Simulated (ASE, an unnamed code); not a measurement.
# Localised basis functions on C(110) slab, H on the bottom face, stepped (108 atoms)

Aim: test how closely localised support functions follow the reference on C(110) slab, H on the bottom face, stepped (108 atoms), and at what cost. A setting counts as converged where the r.m.s. difference of forces stays under 1 % of the r.m.s. force.

Program: the unnamed code. Level of theory: Kohn-Sham DFT, r2SCAN+D3(BJ), PAW (set soft_2), plane waves. Results are calculated unless marked as measured.

## (1) Set-up

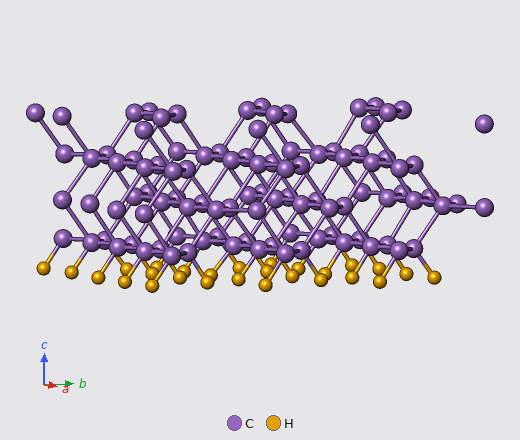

The starting structure, seen from the side, with the c axis up (carbon purple, hydrogen orange). Bonds to atoms that aren't drawn are left out. Some periodic images of atoms are drawn too.

The cell holds 108 atoms: 84 C and 24 H. Cell: a = 10.089 Å, b = 10.701 Å, c = 14.673 Å, α = 90.0°, β = 90.0°, γ = 90.0°. It derives from C (diamond-structure). Diamond-structure C (a = 3.567 Å), (110) slab of 4 atomic planes, 4 x 3 surface cells, H on the broken bonds of the bottom face, 10 Å of vacuum; the top repeat layer removed from part of the cell (two steps); displaced by a Gaussian of 0.02 Å. Regions: slab, 84 atoms (84 C); hydrogen, 24 atoms (24 H). Vacuum lies along c.

What the set-up can't give: Beside vacuum, support functions can miss their usual error bounds without a warning. The main run has no spin polarisation, so any moments at edges, vacancies or dangling bonds can't form in it. The Brillouin zone is sampled at Γ only, in a cell whose shortest periodic width is 10 Å.

## (2) Plane-wave single point

The first run fixes the reference, at a cutoff of 500 eV.

Input file input.yaml:

```yaml
crystal:
  lattice:
    - [10.089, 0.0, 0.0]
    - [0.0, 10.701, 0.0]
    - [0.0, 0.0, 14.67336]
  atoms:
    - { symbol: C, position: [0.87196, 0.17091, 0.40237] }
    - { symbol: C, position: [0.00066, 0.08152, 0.40105] }
    - { symbol: C, position: [0.99597, 0.00215, 0.48753] }
    - { symbol: C, position: [0.87532, 0.25287, 0.48788] }
    - { symbol: C, position: [0.87518, 0.16563, 0.57162] }
    - { symbol: C, position: [1.0e-05, 0.08638, 0.57301] }
    - { symbol: C, position: [0.99995, 0.00031, 0.65766] }
    - { symbol: C, position: [0.12378, 0.16504, 0.40056] }
    - { symbol: C, position: [0.25032, 0.08581, 0.40153] }
    - { symbol: C, position: [0.25207, 0.99929, 0.48953] }
    - { symbol: C, position: [0.12239, 0.25211, 0.48829] }
    - { symbol: C, position: [0.12324, 0.17155, 0.57431] }
    - { symbol: C, position: [0.24865, 0.08671, 0.57276] }
    - { symbol: C, position: [0.25011, 0.99884, 0.65971] }
    - { symbol: C, position: [0.12383, 0.25253, 0.65846] }
    - { symbol: C, position: [0.87714, 0.5017, 0.40278] }
    - { symbol: C, position: [0.00106, 0.4153, 0.40157] }
    - { symbol: C, position: [0.99851, 0.33287, 0.49041] }
    - { symbol: C, position: [0.87325, 0.58572, 0.48732] }
    - { symbol: C, position: [0.87288, 0.5008, 0.57493] }
    - { symbol: C, position: [0.99983, 0.41706, 0.57374] }
    - { symbol: C, position: [0.99867, 0.33538, 0.6555] }
    - { symbol: C, position: [0.37724, 0.16593, 0.401] }
    - { symbol: C, position: [0.49848, 0.0841, 0.40087] }
    - { symbol: C, position: [0.49795, 0.00144, 0.49027] }
    - { symbol: C, position: [0.37198, 0.2532, 0.48627] }
    - { symbol: C, position: [0.37437, 0.16997, 0.57271] }
    - { symbol: C, position: [0.4993, 0.08122, 0.57317] }
    - { symbol: C, position: [0.37422, 0.25035, 0.65738] }
    - { symbol: C, position: [0.12386, 0.4978, 0.4036] }
    - { symbol: C, position: [0.24842, 0.41324, 0.40102] }
    - { symbol: C, position: [0.24767, 0.33643, 0.48759] }
    - { symbol: C, position: [0.12476, 0.58727, 0.48645] }
    - { symbol: C, position: [0.1258, 0.50166, 0.57405] }
    - { symbol: C, position: [0.25101, 0.41823, 0.57369] }
    - { symbol: C, position: [0.25301, 0.33611, 0.66014] }
    - { symbol: C, position: [0.1243, 0.58414, 0.65952] }
    - { symbol: C, position: [0.87344, 0.83341, 0.40202] }
    - { symbol: C, position: [0.99751, 0.7503, 0.4034] }
    - { symbol: C, position: [0.00414, 0.6669, 0.48675] }
    - { symbol: C, position: [0.87613, 0.91776, 0.48814] }
    - { symbol: C, position: [0.87515, 0.83384, 0.57194] }
    - { symbol: C, position: [0.99882, 0.75194, 0.57031] }
    - { symbol: C, position: [0.99876, 0.66581, 0.66074] }
    - { symbol: C, position: [0.62577, 0.16876, 0.40049] }
    - { symbol: C, position: [0.74973, 0.08305, 0.40107] }
    - { symbol: C, position: [0.74858, 0.00034, 0.48645] }
    - { symbol: C, position: [0.62613, 0.24904, 0.48464] }
    - { symbol: C, position: [0.62588, 0.16177, 0.57122] }
    - { symbol: C, position: [0.7488, 0.08347, 0.57159] }
    - { symbol: C, position: [0.37442, 0.50248, 0.40191] }
    - { symbol: C, position: [0.50263, 0.42252, 0.39981] }
    - { symbol: C, position: [0.49802, 0.3332, 0.48671] }
    - { symbol: C, position: [0.37483, 0.58623, 0.48826] }
    - { symbol: C, position: [0.37648, 0.50012, 0.57362] }
    - { symbol: C, position: [0.49771, 0.41789, 0.57352] }
    - { symbol: C, position: [0.37573, 0.58313, 0.66006] }
    - { symbol: C, position: [0.12521, 0.83274, 0.40216] }
    - { symbol: C, position: [0.2517, 0.75177, 0.40071] }
    - { symbol: C, position: [0.25244, 0.66441, 0.4864] }
    - { symbol: C, position: [0.12255, 0.92042, 0.48852] }
    - { symbol: C, position: [0.12669, 0.83624, 0.57228] }
    - { symbol: C, position: [0.2509, 0.75329, 0.57243] }
    - { symbol: C, position: [0.24893, 0.66227, 0.65606] }
    - { symbol: C, position: [0.12552, 0.91163, 0.66036] }
    - { symbol: C, position: [0.62417, 0.49822, 0.40237] }
    - { symbol: C, position: [0.75087, 0.41843, 0.40099] }
    - { symbol: C, position: [0.75086, 0.33125, 0.48668] }
    - { symbol: C, position: [0.62457, 0.58291, 0.48611] }
    - { symbol: C, position: [0.62153, 0.49923, 0.57111] }
    - { symbol: C, position: [0.75007, 0.41588, 0.57419] }
    - { symbol: C, position: [0.37246, 0.83605, 0.40213] }
    - { symbol: C, position: [0.49738, 0.74964, 0.4017] }
    - { symbol: C, position: [0.49662, 0.66966, 0.48741] }
    - { symbol: C, position: [0.37554, 0.91596, 0.48567] }
    - { symbol: C, position: [0.37165, 0.83388, 0.57654] }
    - { symbol: C, position: [0.49811, 0.74825, 0.57454] }
    - { symbol: C, position: [0.37439, 0.91702, 0.65976] }
    [... 24 atom lines left out ...]
    - { symbol: H, position: [0.62509, 0.5557, 0.34049] }
    - { symbol: H, position: [0.74727, 0.359, 0.34115] }
    - { symbol: H, position: [0.3736, 0.89176, 0.34221] }
    - { symbol: H, position: [0.49842, 0.69224, 0.33854] }
    - { symbol: H, position: [0.62335, 0.89152, 0.34081] }
    - { symbol: H, position: [0.75033, 0.69184, 0.34051] }
kpoints:
  mp_grid: { grid: [1, 1, 1] }
hamiltonian:
  xc: r2scan
  dispersion: d3bj
scf:
  occupations: { method: gaussian, width: 0.025 }
output:
  forces: true
  populations: true
  dos:
    method: { smearing: { sigma: 0.08 } }
    de: 0.1
    projected:
      site_lists:
        C: [C]
        H: [H]
        hydrogen: [84, 85, 86, 87, 88, 89, 90, 91, 92, 93, 94, 95, 96, 97, 98, 99, 100, 101, 102, 103, 104, 105, 106, 107]
  eigenvalues: true
  write_density: true
  write_potential: true
  volumetric_format: npy
```

Launch:

```
> dft run input.yaml --threads 8 --pin off --max-ram 15872MiB --backend cpu --events-out ev --progress --plain --runs-dir out
```

Numbers of over 12 decimals in the logs are rounded to 6 here.

The log of the run:

```text
Warning: the engine holds no damping parameters fitted to this dispersion correction and functional, so the run takes those fitted to r2scan beside the three-body term, which d3bj leaves out (hamiltonian.dispersion, under Limitations)
Engine: dft, aarch64-unknown-linux-gnu
Pseudopotentials: kind: paw
Pseudopotential: C, paw, valence charge 4, recommended cutoff 500 eV (meta_gga), C.paw
Pseudopotential: H, paw, valence charge 1, recommended cutoff 500 eV (meta_gga), H.paw
Functional definition: r2SCAN
  parameter k0 = 0.174
  parameter k1 = 0.065
  parameter a1 = 4.9479
  exchange = r2scan_x(k0 = k0, k1 = k1, a1 = a1)
  correlation = r2scan_c
Crystal: 108 atoms, lattice volume = 1584.171 Å³
Basis set: ecut = 500 eV, 40291 PW (Γ), exchange–correlation on 300×320×432 points (64 copies of the dense FFT grid, shifted against one another)
Bands: 288, of which v1, the nominal top of the filled ones, is band 180 counted from 1 (179 counted from 0)
Symmetry: 1 space group operations
Space group: P1 (ITA 1), of the structure as read, at distance tolerance 1.2e-4 Å
k-points: 1
Non-local potential: C, projectors of the file, l = 0: 2, l = 1: 2, l = 2: 1
Non-local potential: H, projectors of the file, l = 0: 2, l = 1: 1
PAW form: soft (Blöchl's): semilocal exchange-correlation on the pseudo side does not see the compensation charge
PAW frozen core: C, regenerated for the run's functional (the file was generated under x = pbe(κ = 0.804, μ = 0.219515), c = pbe(β = 0.066725))
PAW one-centre angular grid: C, 302 points (default); XC on 239 of its mesh's 2573 points in the sphere
PAW one-centre angular grid: H, 302 points (default); XC on 160 Gauss nodes
Initial density: superposition of atomic densities (neutral atoms: chi_scale 0, normalization atom), corrected by the library's trained network
Initial wavefunctions: pseudopotential atomic-orbital guess
Functional: x = r2scan, c = r2scan; τ floored in thin density (d = 2e-4 eV/Å³)
SCF iter   1: F=—  HF=-21465.823401 eV  |F-HF|=—  |Δ(HF+E_count)|=         —  Δρ=1.43e-2  dr2=1.44e1  dr2_τ=1.34e1  ethr=1.77e-3  ⟨swp⟩=7.0  Hψ=1489  notcnv=0  defer=80
preconditioner: auto → LDOS  [insulator: Δε(μ)=0.085 eV  Ē_g=15.604 eV  σ=0.025 eV  W_gap=0.98  n_scr=244 (ndim 8)  ℏωp=17.7 eV  f_vac=0.527  D(μ)=4.92/eV (n_scr^D=10)  ε∞_Penn≈2.3  β→1.0]
SCF iter   2: F=—  HF=-21465.728056 eV  |F-HF|=—  |Δ(HF+E_count)|=   9.53e-2  Δρ=1.15e-2  dr2=6.04e0  dr2_τ=3.52e-1  ethr=1.77e-3  ⟨swp⟩=3.0  Hψ=505  notcnv=0  defer=100
SCF iter   3: F=—  HF=-21465.311718 eV  |F-HF|=—  |Δ(HF+E_count)|=   4.16e-1  Δρ=3.78e-3  dr2=5.09e-1  dr2_τ=4.48e-2  ethr=1.68e-3  ⟨swp⟩=2.0  Hψ=338  notcnv=0  defer=100
SCF iter   4: F=—  HF=-21465.295143 eV  |F-HF|=—  |Δ(HF+E_count)|=   1.66e-2  Δρ=1.52e-3  dr2=9.06e-2  dr2_τ=1.74e-3  ethr=1.41e-4  ⟨swp⟩=2.0  Hψ=260  notcnv=0  defer=100
SCF iter   5: F=—  HF=-21465.290608 eV  |F-HF|=—  |Δ(HF+E_count)|=   4.53e-3  Δρ=1.02e-3  dr2=3.65e-2  dr2_τ=6.64e-4  ethr=2.52e-5  ⟨swp⟩=2.0  Hψ=303  notcnv=0  defer=100
SCF iter   6: F=—  HF=-21465.288381 eV  |F-HF|=—  |Δ(HF+E_count)|=   2.23e-3  Δρ=7.61e-4  dr2=1.73e-2  dr2_τ=3.26e-4  ethr=1.01e-5  ⟨swp⟩=2.0  Hψ=298  notcnv=0  defer=100
SCF iter   7: F=—  HF=-21465.287515 eV  |F-HF|=—  |Δ(HF+E_count)|=   8.65e-4  Δρ=4.68e-4  dr2=5.44e-3  dr2_τ=8.42e-5  ethr=4.81e-6  ⟨swp⟩=2.0  Hψ=332  notcnv=0  defer=100
SCF iter   8: F=—  HF=-21465.287311 eV  |F-HF|=—  |Δ(HF+E_count)|=   2.05e-4  Δρ=3.11e-4  dr2=2.62e-3  dr2_τ=4.32e-5  ethr=1.51e-6  ⟨swp⟩=3.0  Hψ=375  notcnv=0  defer=100
SCF iter   9: F=—  HF=-21465.287279 eV  |F-HF|=—  |Δ(HF+E_count)|=   3.16e-5  Δρ=2.07e-4  dr2=1.23e-3  dr2_τ=1.30e-5  ethr=7.26e-7  ⟨swp⟩=2.0  Hψ=331  notcnv=0  defer=100
SCF iter  10: F=—  HF=-21465.287234 eV  |F-HF|=—  |Δ(HF+E_count)|=   4.55e-5  Δρ=1.52e-4  dr2=7.59e-4  dr2_τ=4.84e-6  ethr=3.43e-7  ⟨swp⟩=1.0  Hψ=188  notcnv=0  defer=100
[...]
SCF iter  13: F=—  HF=-21465.287310 eV  |F-HF|=—  |Δ(HF+E_count)|=   2.71e-6  Δρ=5.04e-5  dr2=8.04e-5  dr2_τ=7.97e-7  ethr=4.58e-8  ⟨swp⟩=1.0  Hψ=188  notcnv=0  defer=100
SCF iter  14: F=—  HF=-21465.287482 eV  |F-HF|=—  |Δ(HF+E_count)|=   1.71e-4  Δρ=3.18e-5  dr2=3.26e-5  dr2_τ=4.13e-7  ethr=2.23e-8  ⟨swp⟩=1.0  Hψ=288  notcnv=0  defer=100
SCF iter  15: F=—  HF=-21465.287482 eV  |F-HF|=—  |Δ(HF+E_count)|=   5.27e-7  Δρ=2.33e-5  dr2=1.70e-5  dr2_τ=2.92e-7  ethr=9.07e-9  ⟨swp⟩=2.0  Hψ=205  notcnv=0  defer=100
SCF iter  16: F=—  HF=-21465.287482 eV  |F-HF|=—  |Δ(HF+E_count)|=   5.34e-7  Δρ=1.65e-5  dr2=8.84e-6  dr2_τ=5.47e-8  ethr=4.71e-9  ⟨swp⟩=2.0  Hψ=247  notcnv=0  defer=100
SCF iter  17: F=—  HF=-21465.287482 eV  |F-HF|=—  |Δ(HF+E_count)|=   7.92e-8  Δρ=1.12e-5  dr2=4.18e-6  dr2_τ=5.98e-8  ethr=2.46e-9  ⟨swp⟩=2.0  Hψ=200  notcnv=0  defer=100
SCF iter  18: F=—  HF=-21465.287482 eV  |F-HF|=—  |Δ(HF+E_count)|=   2.45e-8  Δρ=7.35e-6  dr2=1.99e-6  dr2_τ=1.28e-8  ethr=1.16e-9  ⟨swp⟩=3.0  Hψ=352  notcnv=0  defer=100
SCF iter  19: F=—  HF=-21465.287482 eV  |F-HF|=—  |Δ(HF+E_count)|=   6.26e-8  Δρ=5.33e-6  dr2=9.20e-7  dr2_τ=9.81e-9  ethr=5.52e-10  ⟨swp⟩=2.0  Hψ=189  notcnv=0  defer=100
SCF iter  20: F=—  HF=-21465.287482 eV  |F-HF|=—  |Δ(HF+E_count)|=   4.28e-8  Δρ=3.63e-6  dr2=3.89e-7  dr2_τ=6.53e-9  ethr=2.56e-10  ⟨swp⟩=3.0  Hψ=330  notcnv=0  defer=100
SCF iter  21: F=—  HF=-21465.287482 eV  |F-HF|=—  |Δ(HF+E_count)|=   4.20e-8  Δρ=2.44e-6  dr2=1.82e-7  dr2_τ=2.36e-9  ethr=1.08e-10  ⟨swp⟩=3.0  Hψ=348  notcnv=0  defer=100
SCF iter  22: F=-21465.287482 eV  HF=-21465.287482 eV  |F-HF|=7.56e-8  |Δ(HF+E_count)|=   2.33e-8  Δρ=1.38e-6  dr2=5.88e-8  dr2_τ=6.93e-10  ethr=2.78e-11  ⟨swp⟩=36.0  Hψ=3631  notcnv=0
SCF 1 converged in 22 iterations: F = -21465.287482 eV  dr2 = 5.88e-8
  greatest PAW one-centre occupation: 0.682 electrons in one spin orbital (limit 2), on the C atom at site 43 (counted from 0), in its partial waves of l = 0
WARN: The output density's exchange-correlation potential varies sharply where the density is thin. Do not read a vacuum level from v_tot or v_xc, or from such a field of the output density. On a cell that repeats whose density bears no net charge and no dipole along the vacuum's axis use v_es (v_loc + v_h of the components); [...]
SCF converged after 22 iterations
Free energy (F): -21465.287482 eV
Harris-Foulkes:  -21465.287482 eV  (|F-HF|=7.56e-8)
Internal energy: -21465.259357 eV  (E = F + TS)
E sigma→0 (E₀):  -21465.273419 eV
Entropy (-TS):   -0.028125 eV (-0.260 meV/atom)
Fermi energy:    1.280109 eV
--- Per-component energies (eV) ---
  E_band       = -2851.188702
  E_kinetic    = 7880.886729
  E_local      = -123475.070159  (includes V_loc(G=0)·N_el)
  E_nonlocal   = 2251.210716
  E_hartree    = 58254.507528
  E_xc         = -4174.398671
  E_vxc        = -5779.201189  (∫ρ·V_xc dr)
  E_paw        = -8460.991715  (= ΣΔE_a)
  E_vpaw       = -552.348928  (= ΣTr[D̂ρ^β])
  E_aug_tail   = -0.012076  (compensation charges beyond the density's cutoff)
  E_vtau       = 314.318249  (kinetic-family band-sum trace: ∫τ·v_τ [+ j·A + Jᵃ·Aᵃ] dr)
  E_ewald      = 46265.862138
  E_disp       = -5.172852  (pairwise vdW)
  E_core_change = -2.080994  (= ΣΔE_core)
  E_smearing   = -0.028125  (= −TS)
  E_closure    = 0.000000  (closes the sum)
  Σ components = -21465.287482   (vs F -21465.287482, Δ=0.00e0)
--- Forces (eV/Å), atoms counted from 1 ---
  atom   1  C      1.42771166    -3.00992723    -0.22130433
  atom   2  C     -1.07284686     2.80316894     0.84442960
  atom   3  C      1.86946579    -0.79559839    -0.56281300
  atom   4  C     -0.60716841    -0.74094739     0.57993868
  atom   5  C     -0.10096880    -0.61292545    -0.64823566
  atom   6  C     -1.57516269     0.44986799     1.69367687
  atom   7  C      2.83451176    -3.63435442    -1.46540197
  atom   8  C      0.29068756     0.23161205     0.79540424
  atom   9  C      0.21683976     0.57287442     0.97608830
  atom  10  C     -1.11278573     0.68524088    -1.48102618
  atom  11  C      0.20900667     0.09572007    -0.57431139
  atom  12  C      0.91285049    -2.59469352     0.82185385
  atom  13  C      0.08806431     0.65732247     2.07238266
  atom  14  C      2.34932442    -4.05036301    -1.80442958
[...]
atom 107  H      0.11307821     0.50364083    -0.81900136
  atom 108  H      0.03267466     0.08179910     0.10354143
  max |Σ_I F_I| component: 8.01e-5 eV/Å
--- Band table (eV) ---
  k-point 0: bands = ["-20.6742", "-19.6821", "-19.6037", "-19.4323", [... 272 levels ...], "10.3202", "10.3321", "10.4012", "10.4578", "10.4785", "10.5206", "10.5529", "10.5754", "10.6021", "10.6355", "10.6624", "10.7104"]
--- Löwdin populations: 108 sites ---
  site symbol       q [e]
     0      C      4.1209
     1      C      4.1210
     2      C      3.9641
[...]
107      H      0.8363
  spilling = 0.006957 (of n_electrons = 360.000000)
```

Run time: 46 s. Hardware: 8 threads of Arm Neoverse V1, shared host; peak memory 3.7 GiB.

In the SCF lines HF is the Harris–Foulkes energy and dr2 the Hartree energy of the density residual, in eV; the loop may stop once dr2 is under the threshold and the program's other checks hold. Hψ counts applications of the Hamiltonian.

The program notes that the exchange-correlation potential is rough where the density is thin. Further notices: dispersion damping borrowed.

The run gave:

| Property | Result |
| --- | --- |
| free energy | -21465.2875 eV |
| free energy per atom | -198.7527 eV/atom |
| SCF cycles | 22 |
| r.m.s. force component | 1.553 eV/Å |
| longest force | 5.921 eV/Å |
| Fermi energy | 1.28 eV |
| levels partly filled by over 2 per cent | 3 |
| spilling of the projection | 0.006957 |

Neighbours are counted within 1.85 Å (C-C), 1.34 Å (C-H).

Length of the force by element and coordination:

```tsv
element	coordination	atoms	mean length of the force (eV/Å)	spread	least	most
C	all	84	2.70	1.37	0.619	5.92
C	2	6	5.11	0.342	4.61	5.61
C	3	18	3.82	1.54	0.898	5.92
C	4	60	2.12	0.778	0.619	4.24
H	all	24	0.610	0.415	0.0896	1.81
```

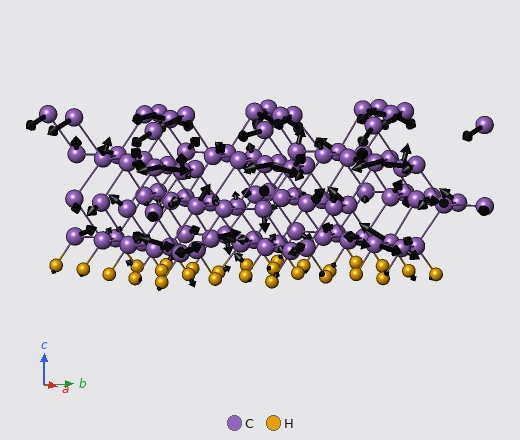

Forces as arrows; the longest in the cell is 5.92 eV/Å. Bonds to atoms that aren't drawn are left out. Some periodic images of atoms are drawn too.

Löwdin charges by element and coordination (they lack the spilled electrons, 0.023 e an atom on average):

```tsv
element	coordination	atoms	mean charge (e)	spread	least	most
C	all	84	-0.0155	0.0675	-0.135	0.0614
C	2	6	-0.0173	0.0149	-0.045	0.0027
C	3	18	-9.0e-4	0.0258	-0.0416	0.0562
C	4	60	-0.0197	0.0779	-0.135	0.0614
H	all	24	0.159	0.0097	0.130	0.176
```

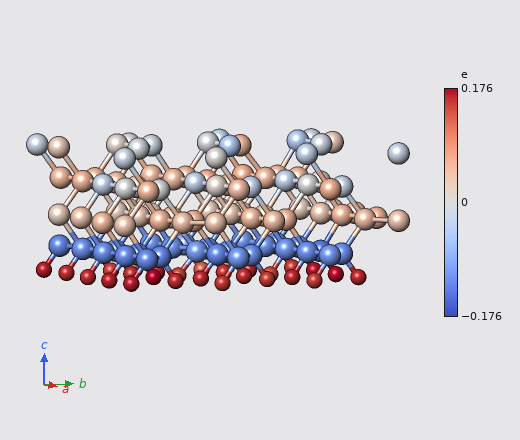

Atoms coloured by Löwdin charge. Bonds to atoms that aren't drawn are left out. Some periodic images of atoms are drawn too.

By region:

```tsv
region	atoms	mean length of the force (eV/Å)
slab	84	2.70
hydrogen	24	0.61
```

Density of states as counts of states in windows of 1 eV (from the Fermi level), total and the larger projections:

```tsv
from (eV)	to (eV)	total	C p	C s	H s	hydrogen
-18	-17	15.7	5.7	9.3	0.6	0.6
-17	-16	19.8	7.1	11.9	0.6	0.6
-16	-15	6.0	2.0	3.7	0.3	0.3
-15	-14	7.9	3.2	4.3	0.3	0.3
-14	-13	15.8	7.5	7.4	0.8	0.8
-13	-12	20.5	12.4	6.8	1.1	1.1
-12	-11	11.8	6.9	3.7	1.1	1.1
-11	-10	16.4	10.7	4.8	0.8	0.8
-10	-9	17.6	13.0	2.9	1.5	1.5
-9	-8	20.1	15.6	2.1	2.1	2.1
-8	-7	34.0	27.9	3.8	2.1	2.1
-7	-6	31.9	27.0	2.3	2.5	2.5
-6	-5	32.9	29.0	1.6	2.2	2.2
-5	-4	26.6	24.2	0.7	1.5	1.5
-4	-3	22.3	20.1	0.8	1.3	1.3
-3	-2	6.7	6.3	0.3	0.0	0.0
-2	-1	15.4	13.8	1.3	0.2	0.2
-1	0	14.3	12.6	1.3	0.2	0.2
0	1	15.6	13.2	2.0	0.2	0.2
1	2	3.6	3.0	0.5	0.0	0.0
2	3	12.5	9.3	1.3	0.7	0.7
3	4	8.0	1.4	0.9	2.3	2.3
4	5	9.9	1.4	1.0	2.4	2.4
```

The curve was stored every 0.100 eV, coarse against its broadening of 0.08 eV, so these counts are rough.

Between -22 and -18 eV lie 25 more states.

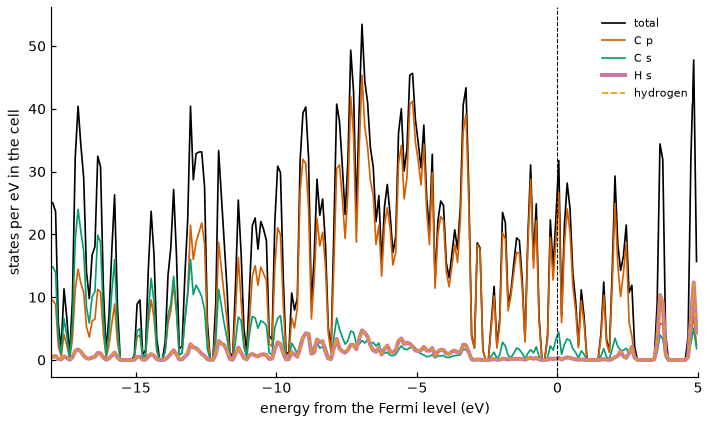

Total and projected density of states, with the broadening of the input.

The levels nearest the highest filled one (over half full), pooled over k-points and spins:

```tsv
level less the highest filled one (eV)	occupation
-0.925	2
-0.761	2
-0.742	2
-0.237	2
-0.205	2
0	1.28
0.0139	0.669
0.0412	0.049
0.285	0
0.298	0
0.408	0
0.453	0
```

[end of part 1 of 2]

[Logs are printed without paths, hosts, clocks, repeated set-up lines and the standing remarks that a program may print on its own settings, such as how far it seeks lower states.]

[Hosts, paths, dates, database ids (printed as entryN), source tags and the programs' standing remarks are cut or masked in the printed files.]
